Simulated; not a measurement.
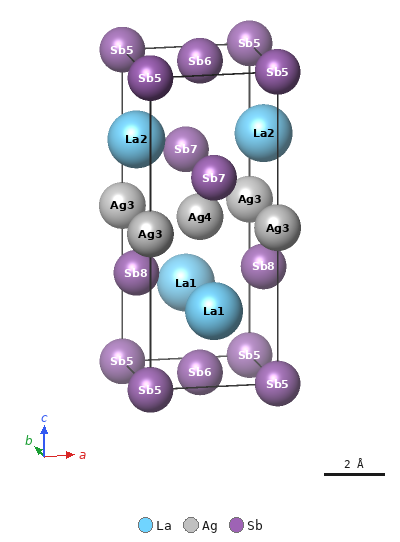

The input geometry (spheres-only view of the cell of the calculation, seen slightly off an axis; atoms are numbered from 1 in the order of the input). An atom can appear more than once, as a periodic image.

# Geometry relaxation of LaAgSb2 (part 1 of 2)

System: LaAgSb2 (P4/nmm, 8 atoms in the cell).
Method: DFT, PBEsol, plane waves, PAW, no spin polarisation.

The structure was built on a prototype by a generator; it need not be a known phase. Figures and captions count atoms from 1; the log counts them from 0 in places.

The input:
```yaml
crystal:
  lattice:
    - [4.3724617569, 0.0, 0.0]
    - [0.0, 4.3724617569, 0.0]
    - [0.0, 0.0, 10.7392892102]
  atoms:
    - { symbol: La, position: [0.5, 0.0, 0.2424132142] }
    - { symbol: La, position: [0.0, 0.5, 0.7575867858] }
    - { symbol: Ag, position: [0.0, 0.0, 0.5] }
    - { symbol: Ag, position: [0.5, 0.5, 0.5] }
    - { symbol: Sb, position: [0.0, 0.0, 0.0] }
    - { symbol: Sb, position: [0.5, 0.5, 0.0] }
    - { symbol: Sb, position: [0.5, 0.0, 0.6701424201] }
    - { symbol: Sb, position: [0.0, 0.5, 0.3298575799] }
basis:
  ecutwfc: 420
kpoints:
  mp_grid: { grid: [8, 8, 4] }
hamiltonian:
  xc: pbesol
  pseudopotentials: { kind: paw, source: dft }
scf:
  occupations: { method: gaussian, width: 0.05 }
output:
  forces: true
  eigenvalues: true
  stress: true
relax:
  adjacent_minimum: "off"
  f_tol: 0.005
  max_steps: 80
  cell: { stress_tol: 0.05 }
```

Launch command:
```bash
dft run input.yaml --threads 8 --pin off --max-ram 14336MiB --backend cpu --events-out ev --progress --plain --runs-dir out
```

The program's output:
```
Warning: basis.ecutwfc = 420 eV is below the records' recommended 600 eV, and the density's cutoff is lower with it unless basis.ecutrho_ratio is high enough to keep the records' density cutoff: compare with a run at a higher cutoff
Engine: dft, aarch64-unknown-linux-gnu
Pseudopotentials: kind: paw
Pseudopotential: La, paw, valence charge 11, recommended cutoff 600 eV (normal), La.paw
Pseudopotential: Ag, paw, valence charge 19, recommended cutoff 480 eV (normal), Ag.paw
Pseudopotential: Sb, paw, valence charge 21, recommended cutoff 460 eV (normal), Sb.paw
Functional definition: PBEsol
  exchange = pbesol_x
  correlation = pbesol_c
Crystal: 8 atoms, lattice volume = 205.318 Å³
Basis set: ecut = 420 eV, 4043 PW (Γ), exchange–correlation on 60×60×144 points (8 copies of the dense FFT grid, shifted against one another)
Bands: 87, of which v1, the nominal top of the filled ones, is band 72 counted from 1 (71 counted from 0)
Symmetry: 16 space group operations
Space group: P4/nmm (ITA 129), of the structure as read, at distance tolerance 5.9e-5 Å
k-points: 45 of 256
Non-local potential: La, projectors of the file, l = 0: 3, l = 1: 3, l = 2: 2, l = 3: 3
Non-local potential: Ag, projectors of the file, l = 0: 3, l = 1: 2, l = 2: 2, l = 3: 2
Non-local potential: Sb, projectors of the file, l = 0: 2, l = 1: 4, l = 2: 3, l = 3: 2
PAW form: soft (Blöchl's): semilocal exchange-correlation on the pseudo side does not see the compensation charge
PAW frozen core: La, regenerated for the run's functional, and the local potential with it (the file was generated under x = pbe(κ = 0.804, μ = 0.2195149727645171), c = pbe(β = 0.06672455060314922))
PAW frozen core: Ag, regenerated for the run's functional, and the local potential with it (the file was generated under x = pbe(κ = 0.804, μ = 0.2195149727645171), c = pbe(β = 0.06672455060314922))
PAW frozen core: Sb, regenerated for the run's functional, and the local potential with it (the file was generated under x = pbe(κ = 0.804, μ = 0.2195149727645171), c = pbe(β = 0.06672455060314922))
PAW one-centre angular grid: La, 590 points (default); XC on 64 Gauss nodes
PAW one-centre angular grid: Ag, 590 points (default); XC on 64 Gauss nodes
PAW one-centre angular grid: Sb, 590 points (default); XC on 64 Gauss nodes
Initial density: superposition of atomic densities (chi_scale 0.1, normalization cell, long waves kept (reshape's long-wave potential 0.02 eV rms))
Initial wavefunctions: pseudopotential atomic-orbital guess
Functional: x = pbesol(κ = 0.804, μ = 0.12345679012345678), c = pbesol(β = 0.046)
SCF iter   1: F=—  HF=-64194.633033 eV  |F-HF|=—  |Δ(HF+E_count)|=         —  Δρ=1.79e-1  dr2=1.93e2  ethr=3.10e-3  ⟨swp⟩=6.8  Hψ=13772  notcnv=0
preconditioner: auto → Kerker (q_TF=auto, 2.572 Å⁻¹)  [metal: Δε(μ)=0.004 eV  Ē_g=6.052 eV  σ=0.050 eV  W_gap=0.05  n_scr=56 (ndim 8)  ℏωp=20.1 eV  f_vac=0.000  D(μ)=36.62/eV (n_scr^D=622)]
SCF iter   2: F=—  HF=-64193.444684 eV  |F-HF|=—  |Δ(HF+E_count)|=    1.19e0  Δρ=6.05e-2  dr2=1.07e1  ethr=3.10e-3  ⟨swp⟩=8.7  Hψ=11892  notcnv=0  defer=73
SCF iter   3: F=—  HF=-64186.736608 eV  |F-HF|=—  |Δ(HF+E_count)|=    6.71e0  Δρ=3.52e-2  dr2=3.93e0  ethr=3.10e-3  ⟨swp⟩=3.1  Hψ=7541  notcnv=0  defer=380
SCF iter   4: F=—  HF=-64183.413812 eV  |F-HF|=—  |Δ(HF+E_count)|=    3.32e0  Δρ=1.16e-2  dr2=9.54e-1  ethr=2.73e-3  ⟨swp⟩=5.8  Hψ=11050  notcnv=0  defer=416
SCF iter   5: F=—  HF=-64183.396688 eV  |F-HF|=—  |Δ(HF+E_count)|=   1.71e-2  Δρ=1.06e-2  dr2=5.96e-1  ethr=6.62e-4  ⟨swp⟩=5.7  Hψ=8130  notcnv=0  defer=385
SCF iter   6: F=—  HF=-64183.209966 eV  |F-HF|=—  |Δ(HF+E_count)|=   1.87e-1  Δρ=3.26e-3  dr2=7.34e-2  ethr=4.14e-4  ⟨swp⟩=5.0  Hψ=8231  notcnv=0  defer=420
SCF iter   7: F=—  HF=-64183.208313 eV  |F-HF|=—  |Δ(HF+E_count)|=   1.65e-3  Δρ=2.72e-3  dr2=4.95e-2  ethr=5.10e-5  ⟨swp⟩=2.3  Hψ=4020  notcnv=0  defer=418
SCF iter   8: F=—  HF=-64183.196585 eV  |F-HF|=—  |Δ(HF+E_count)|=   1.17e-2  Δρ=1.27e-3  dr2=1.20e-2  ethr=3.44e-5  ⟨swp⟩=3.2  Hψ=4403  notcnv=0  defer=419
SCF iter   9: F=—  HF=-64183.194481 eV  |F-HF|=—  |Δ(HF+E_count)|=   2.10e-3  Δρ=7.70e-4  dr2=4.43e-3  ethr=8.32e-6  ⟨swp⟩=2.0  Hψ=3957  notcnv=0  defer=421
SCF iter  10: F=—  HF=-64183.193280 eV  |F-HF|=—  |Δ(HF+E_count)|=   1.20e-3  Δρ=1.46e-4  dr2=1.07e-4  ethr=3.08e-6  ⟨swp⟩=2.4  Hψ=6139  notcnv=0  defer=422
SCF iter  11: F=—  HF=-64183.193260 eV  |F-HF|=—  |Δ(HF+E_count)|=   2.07e-5  Δρ=4.48e-5  dr2=8.72e-6  ethr=7.41e-8  ⟨swp⟩=2.8  Hψ=5994  notcnv=0  defer=422
SCF iter  12: F=—  HF=-64183.193253 eV  |F-HF|=—  |Δ(HF+E_count)|=   6.74e-6  Δρ=1.43e-5  dr2=6.10e-7  ethr=6.06e-9  ⟨swp⟩=2.3  Hψ=6241  notcnv=0  defer=422
SCF iter  13: F=-64183.193253 eV  HF=-64183.193253 eV  |F-HF|=5.61e-8  |Δ(HF+E_count)|=   1.21e-7  Δρ=4.21e-6  dr2=7.48e-8  ethr=6.94e-11  ⟨swp⟩=12.3  Hψ=22769  notcnv=0
SCF 1 converged in 13 iterations: F = -64183.193253 eV  dr2 = 7.48e-8
  greatest PAW one-centre occupation: 1.000 electrons in one spin orbital (limit 2), on the Sb atom at site 5 (counted from 0), in its partial waves of l = 1
relax step   1: F+E_penalty+E_count = -64183.19325263 eV  Δ(F+E_penalty+E_count) = +0.000e0 eV  max|allowed force component| = 1.021e-1 eV/Å  Δτ_max = 0.0000 Å  P = -0.287 GPa  Ω = 205.318 Å³  (13 SCF iters, dr2 threshold 1.00e-7 eV, accepted)
Crystal: 8 atoms, lattice volume = 203.639 Å³
Basis set: ecut = 420 eV, 3995 PW (Γ), exchange–correlation on 60×60×144 points (8 copies of the dense FFT grid, shifted against one another)
Initial density: handed on by an earlier stage of this run
Initial wavefunctions: those handed on with the density
iter 1 solved again at ethr=4.18e-5 eV; its pass at ethr=3.10e-3 eV (dr2=6.02e-2 eV) is discarded
SCF iter   1: F=—  HF=-64183.204233 eV  |F-HF|=—  |Δ(HF+E_count)|=         —  Δρ=1.68e-3  dr2=5.91e-2  ethr=4.18e-5  ⟨swp⟩=2.0  Hψ=18354  notcnv=0
preconditioner: auto → Resta (q_TF=auto, 2.575 Å⁻¹)  ε∞=6.3  [insulator: Δε(μ)=0.062 eV  Ē_g=8.770 eV  σ=0.050 eV  W_gap=0.59  n_scr=56 (ndim 8)  ℏωp=20.2 eV  f_vac=0.000  D(μ)=2.41/eV (n_scr^D=8)  ε∞_Penn≈6.3]
SCF iter   2: F=—  HF=-64183.196967 eV  |F-HF|=—  |Δ(HF+E_count)|=   7.27e-3  Δρ=7.59e-4  dr2=2.42e-3  ethr=4.11e-5  ⟨swp⟩=2.6  Hψ=4882  notcnv=0
SCF iter   3: F=—  HF=-64183.196284 eV  |F-HF|=—  |Δ(HF+E_count)|=   6.82e-4  Δρ=3.62e-4  dr2=6.89e-4  ethr=1.68e-6  ⟨swp⟩=2.0  Hψ=6715  notcnv=0
SCF iter   4: F=—  HF=-64183.196142 eV  |F-HF|=—  |Δ(HF+E_count)|=   1.42e-4  Δρ=1.62e-4  dr2=8.76e-5  ethr=4.79e-7  ⟨swp⟩=2.0  Hψ=5005  notcnv=0
SCF iter   5: F=—  HF=-64183.196112 eV  |F-HF|=—  |Δ(HF+E_count)|=   2.96e-5  Δρ=3.79e-5  dr2=4.70e-6  ethr=6.08e-8  ⟨swp⟩=2.0  Hψ=5370  notcnv=0
SCF iter   6: F=-64183.196111 eV  HF=-64183.196111 eV  |F-HF|=6.03e-8  |Δ(HF+E_count)|=   8.57e-7  Δρ=1.18e-5  dr2=3.50e-7  ethr=5.39e-10  ⟨swp⟩=10.4  Hψ=20025  notcnv=0
the search or the solves at the SCF's close seem to have found levels that the self-consistency loop had missed (the run counts 1). By its estimate they hold under 1e-12 electrons; where the run keeps them, the occupations were computed again with them
SCF 2 converged in 6 iterations: F = -64183.196111 eV  dr2 = 3.50e-7
relax step   2: F+E_penalty+E_count = -64183.19611132 eV  Δ(F+E_penalty+E_count) = -2.859e-3 eV  max|allowed force component| = 1.323e-1 eV/Å  Δτ_max = 0.0282 Å  P = +0.298 GPa  Ω = 203.639 Å³  energy of the carried Pulay correction = +3.404e-3 eV  (6 SCF iters, dr2 threshold 7.76e-7 eV, rejected (line search))
Crystal: 8 atoms, lattice volume = 204.535 Å³
Basis set: ecut = 420 eV, 4035 PW (Γ), exchange–correlation on 60×60×144 points (8 copies of the dense FFT grid, shifted against one another)
iter 1 solved again at ethr=1.21e-5 eV; its pass at ethr=3.10e-3 eV (dr2=1.74e-2 eV) is discarded
SCF iter   1: F=—  HF=-64183.200128 eV  |F-HF|=—  |Δ(HF+E_count)|=         —  Δρ=9.39e-4  dr2=1.80e-2  ethr=1.21e-5  ⟨swp⟩=2.5  Hψ=16427  notcnv=0
preconditioner: auto → Resta (q_TF=auto, 2.573 Å⁻¹)  ε∞=6.2  [insulator: Δε(μ)=0.113 eV  Ē_g=8.838 eV  σ=0.050 eV  W_gap=0.81  n_scr=56 (ndim 8)  ℏωp=20.1 eV  f_vac=0.000  D(μ)=1.48/eV (n_scr^D=2)  ε∞_Penn≈6.2]
SCF iter   2: F=—  HF=-64183.197855 eV  |F-HF|=—  |Δ(HF+E_count)|=   2.27e-3  Δρ=4.43e-4  dr2=8.35e-4  ethr=1.21e-5  ⟨swp⟩=2.1  Hψ=4865  notcnv=0
SCF iter   3: F=—  HF=-64183.197616 eV  |F-HF|=—  |Δ(HF+E_count)|=   2.39e-4  Δρ=2.17e-4  dr2=2.58e-4  ethr=5.80e-7  ⟨swp⟩=2.1  Hψ=6815  notcnv=0
SCF iter   4: F=—  HF=-64183.197560 eV  |F-HF|=—  |Δ(HF+E_count)|=   5.63e-5  Δρ=9.20e-5  dr2=2.88e-5  ethr=1.79e-7  ⟨swp⟩=2.0  Hψ=4982  notcnv=0
SCF iter   5: F=—  HF=-64183.197559 eV  |F-HF|=—  |Δ(HF+E_count)|=   1.06e-6  Δρ=2.19e-5  dr2=2.06e-6  ethr=2.00e-8  ⟨swp⟩=2.1  Hψ=5359  notcnv=0
SCF iter   6: F=—  HF=-64183.197545 eV  |F-HF|=—  |Δ(HF+E_count)|=   1.42e-5  Δρ=7.04e-6  dr2=1.23e-7  ethr=1.43e-9  ⟨swp⟩=2.2  Hψ=5213  notcnv=0
SCF iter   7: F=—  HF=-64183.197545 eV  |F-HF|=—  |Δ(HF+E_count)|=   1.95e-9  Δρ=1.85e-6  dr2=9.40e-9  ethr=8.52e-11  ⟨swp⟩=2.0  Hψ=5127  notcnv=0
SCF iter   8: F=—  HF=-64183.197545 eV  |F-HF|=—  |Δ(HF+E_count)|=  3.64e-10  Δρ=4.81e-7  dr2=7.84e-10  ethr=6.53e-12  ⟨swp⟩=2.1  Hψ=5793  notcnv=0
SCF iter   9: F=—  HF=-64183.197545 eV  |F-HF|=—  |Δ(HF+E_count)|=  8.00e-11  Δρ=1.74e-7  dr2=8.18e-11  ethr=1.00e-12  ⟨swp⟩=9.6  Hψ=18091  notcnv=0
SCF iter  10: F=-64183.197545 eV  HF=-64183.197545 eV  |F-HF|=2.18e-11  |Δ(HF+E_count)|=    0.00e0  Δρ=5.25e-8  dr2=8.62e-12  ethr=1.00e-12  ⟨swp⟩=4.5  Hψ=11901  notcnv=0
the search or the solves at the SCF's close seem to have found levels that the self-consistency loop had missed (the run counts 1). By its estimate they hold under 1e-12 electrons; where the run keeps them, the occupations were computed again with them
SCF 3 converged in 10 iterations: F = -64183.197545 eV  dr2 = 8.62e-12
relax step   3: F+E_penalty+E_count = -64183.19754453 eV  Δ(F+E_penalty+E_count) = -4.292e-3 eV  max|allowed force component| = 8.435e-3 eV/Å  Δτ_max = 0.0110 Å  P = -0.003 GPa  Ω = 204.535 Å³  energy of the carried Pulay correction = +1.584e-3 eV  (10 SCF iters, accepted)
Crystal: 8 atoms, lattice volume = 204.513 Å³
iter 1 solved again at ethr=3.11e-8 eV; its pass at ethr=3.10e-3 eV (dr2=4.48e-5 eV) is discarded
SCF iter   1: F=—  HF=-64183.197619 eV  |F-HF|=—  |Δ(HF+E_count)|=         —  Δρ=6.99e-5  dr2=4.36e-5  ethr=3.11e-8  ⟨swp⟩=3.0  Hψ=19167  notcnv=0
preconditioner: auto → Resta (q_TF=auto, 2.573 Å⁻¹)  ε∞=6.2  [insulator: Δε(μ)=0.116 eV  Ē_g=8.808 eV  σ=0.050 eV  W_gap=0.77  n_scr=56 (ndim 8)  ℏωp=20.1 eV  f_vac=0.000  D(μ)=1.34/eV (n_scr^D=2)  ε∞_Penn≈6.2]
SCF iter   2: F=—  HF=-64183.197628 eV  |F-HF|=—  |Δ(HF+E_count)|=   9.23e-6  Δρ=3.46e-5  dr2=5.72e-6  ethr=3.03e-8  ⟨swp⟩=2.0  Hψ=4860  notcnv=0
SCF iter   3: F=—  HF=-64183.197608 eV  |F-HF|=—  |Δ(HF+E_count)|=   1.98e-5  Δρ=1.09e-5  dr2=3.73e-7  ethr=3.97e-9  ⟨swp⟩=2.0  Hψ=5263  notcnv=0
SCF iter   4: F=—  HF=-64183.197608 eV  |F-HF|=—  |Δ(HF+E_count)|=   7.94e-8  Δρ=6.62e-6  dr2=1.26e-7  ethr=2.59e-10  ⟨swp⟩=2.4  Hψ=6684  notcnv=0
SCF iter   5: F=—  HF=-64183.197608 eV  |F-HF|=—  |Δ(HF+E_count)|=   3.59e-8  Δρ=1.56e-6  dr2=6.43e-9  ethr=8.73e-11  ⟨swp⟩=2.0  Hψ=6608  notcnv=0
SCF iter   6: F=-64183.197608 eV  HF=-64183.197608 eV  |F-HF|=1.46e-11  |Δ(HF+E_count)|=   1.09e-9  Δρ=5.14e-7  dr2=5.11e-10  ethr=3.09e-12  ⟨swp⟩=7.8  Hψ=15734  notcnv=0
SCF 4 converged in 6 iterations: F = -64183.197608 eV  dr2 = 5.11e-10
relax step   4: F+E_penalty+E_count = -64183.19760800 eV  Δ(F+E_penalty+E_count) = -6.346e-5 eV  max|allowed force component| = 1.953e-3 eV/Å  Δτ_max = 0.0014 Å  P = -0.008 GPa  Ω = 204.513 Å³  energy of the carried Pulay correction = +1.629e-3 eV  (6 SCF iters, dr2 threshold 4.45e-9 eV, accepted)
Initial wavefunctions: pseudopotential atomic-orbital guess (no wavefunctions were taken with the density)
iter 1 solved again at ethr=2.38e-7 eV; its pass at ethr=3.10e-3 eV (dr2=3.43e-4 eV) is discarded
SCF iter   1: F=—  HF=-64183.196094 eV  |F-HF|=—  |Δ(HF+E_count)|=         —  Δρ=2.32e-5  dr2=2.66e-7  ethr=2.38e-7  ⟨swp⟩=4.0  Hψ=26787  notcnv=0
eigensolver tolerance schedule: the retry pair's looser diagonalisation over-reported the residual by 1289.47 of it (diagonalisation noise at 0.11 of the residual, at the tolerance the schedule requests for it); recorded, not acted on — ethr = c·dr2/N_el stays at c = 1.0e-1
preconditioner: auto → Resta (q_TF=auto, 2.573 Å⁻¹)  ε∞=6.2  [insulator: Δε(μ)=0.116 eV  Ē_g=8.811 eV  σ=0.050 eV  W_gap=0.77  n_scr=56 (ndim 8)  ℏωp=20.1 eV  f_vac=0.000  D(μ)=1.34/eV (n_scr^D=2)  ε∞_Penn≈6.2]
SCF iter   2: F=—  HF=-64183.196095 eV  |F-HF|=—  |Δ(HF+E_count)|=   1.11e-6  Δρ=1.11e-5  dr2=5.01e-8  ethr=1.85e-10  ⟨swp⟩=2.9  Hψ=8239  notcnv=0
SCF iter   3: F=—  HF=-64183.196095 eV  |F-HF|=—  |Δ(HF+E_count)|=   7.57e-9  Δρ=3.90e-6  dr2=1.67e-8  ethr=3.48e-11  ⟨swp⟩=2.8  Hψ=7959  notcnv=0
SCF iter   4: F=—  HF=-64183.196095 eV  |F-HF|=—  |Δ(HF+E_count)|=   2.02e-9  Δρ=1.37e-6  dr2=1.02e-9  ethr=1.16e-11  ⟨swp⟩=2.0  Hψ=6655  notcnv=0
SCF iter   5: F=-64183.196095 eV  HF=-64183.196095 eV  |F-HF|=7.28e-12  |Δ(HF+E_count)|=  1.75e-10  Δρ=1.84e-7  dr2=4.87e-11  ethr=1.00e-12  ⟨swp⟩=5.3  Hψ=17272  notcnv=0
SCF 5 converged in 5 iterations: F = -64183.196095 eV  dr2 = 4.87e-11
relax step   5: F+E_penalty+E_count = -64183.19609526 eV  Δ(F+E_penalty+E_count) = +1.513e-3 eV  max|allowed force component| = 1.893e-3 eV/Å  Δτ_max = 0.0000 Å  P = -0.026 GPa  Ω = 204.513 Å³  stress off target by 3.05e-2 GPa  SCF on the basis re-selected at this cell (its energy is not comparable with the rows above)  (5 SCF iters)
```

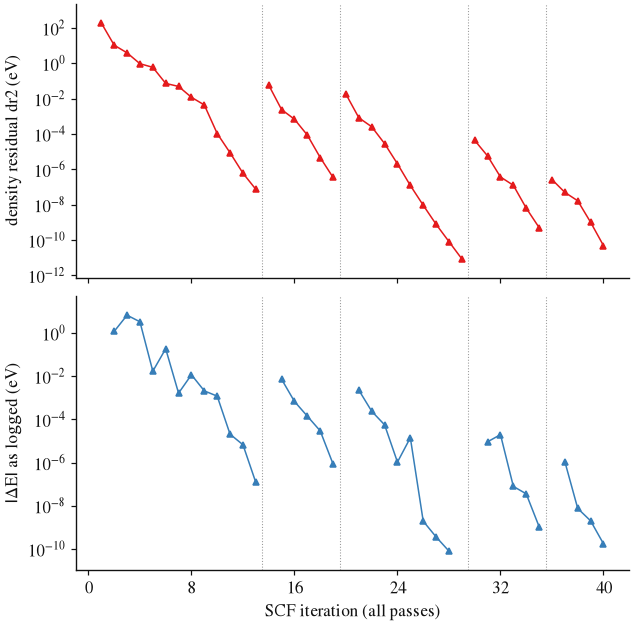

Convergence of the self-consistent field: density residual dr2 and size of the energy change against the SCF iteration. The dotted lines part the SCF passes of the relaxation: geometry steps, rejected trials and re-solves on a re-selected basis. The 5 passes take 5 to 13 iterations each, 40 in all.

The run behind this (8 atoms in its input) took 48 s on 8 threads of Arm Neoverse V1, with a peak memory of 1.4 GiB. The host was shared, and the program was a development build.
